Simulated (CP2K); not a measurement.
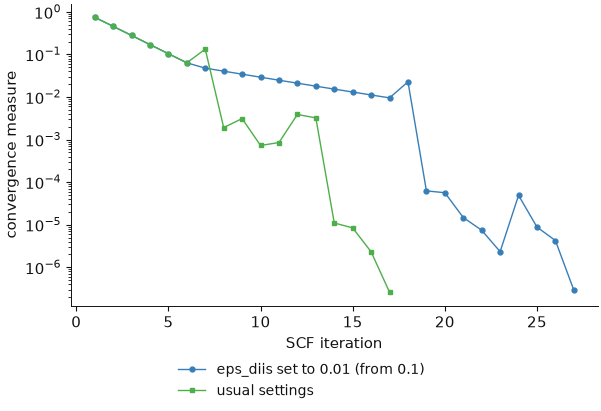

Two SCF runs that differ in one setting.
System: C₂H₁₀BN (SMILES [BH3-][NH+](C)C).
Method: RHF PM6 (CP2K).

Which runs converged, and in how many iterations?

“usual settings” converged in 17 iterations. “eps_diis set to 0.01 (from 0.1)” converged in 27 iterations. CP2K mixes the density linearly, with weight alpha, until the error falls below EPS_DIIS, and only then turns to DIIS. That happens at step 7 with the usual settings and at step 18 in the changed run. Both end at the same energy within 1 meV.

Two timed runs behind this (inputs of 14 atoms) took 1 s of wall time each, on one thread of Intel Xeon 6975P-C (Granite Rapids). The hosts were shared with other jobs.
